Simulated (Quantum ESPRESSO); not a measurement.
# Voltage at the next charge: 1T-TiSSe, 1 layer against an electrode

Method. Quantum ESPRESSO 7.5, PBE, GBRV ultrasoft; ESM with bc3, a metal electrode 7.15 Å above the top atoms; cell area 10.471 Å²; ions fixed. V is the potential energy of an electron at the electrode over the slab's Fermi level, divided by e, so that it equals the work function at zero charge; positive charge removes electrons.

| charge (e a cell) | V (V) |
| --- | --- |
| 0 | 5.480 |
| 0.0157 | 7.178 |
| 0.0314 | 8.891 |

One more run was made and is withheld. What is V at a charge of 0.0627 e, and what capacitance do the rows imply?

**Worked estimate.** The last two rows give dV/dq = (8.891 − 7.178)/(0.0314 − 0.0157) = 109.1 V/e, so C = 1602/(10.471 × 109.1) = 1.40 µF/cm², an effective gap of 8.854/1.40 = 6.31 Å. At constant C, V = 8.891 + 109.1 × 0.0313 = 12.31 V.

**The withheld run.** V = 12.363 V; the estimate misses by −0.06 V, 1.6 % of the step. Over the three intervals C goes 1.41, 1.40 and 1.38 µF/cm².

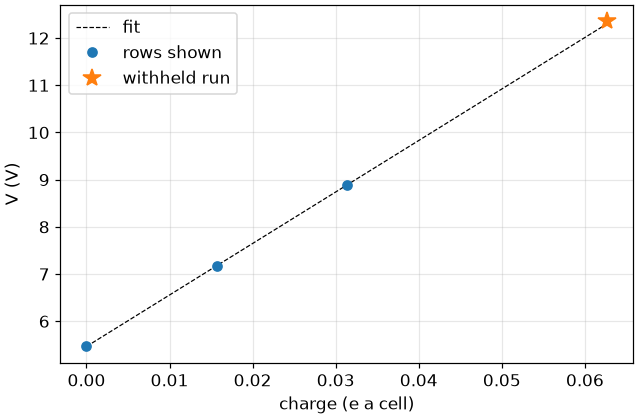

The rows shown, the fit and the withheld run.

Caveats: Vacuum fills the gap; a dielectric or electrolyte would change C. The slab is thin.

Measured cost of this study's runs, whether or not they are used above (Quantum ESPRESSO's pw.x, SCF, PBE, TiSeS, 3 atoms, k-mesh 30×30×1, cutoff 40 Ry): 4 runs, 2.3 to 2.9 min each, on 4 MPI ranks of Arm Neoverse V2, shared host.
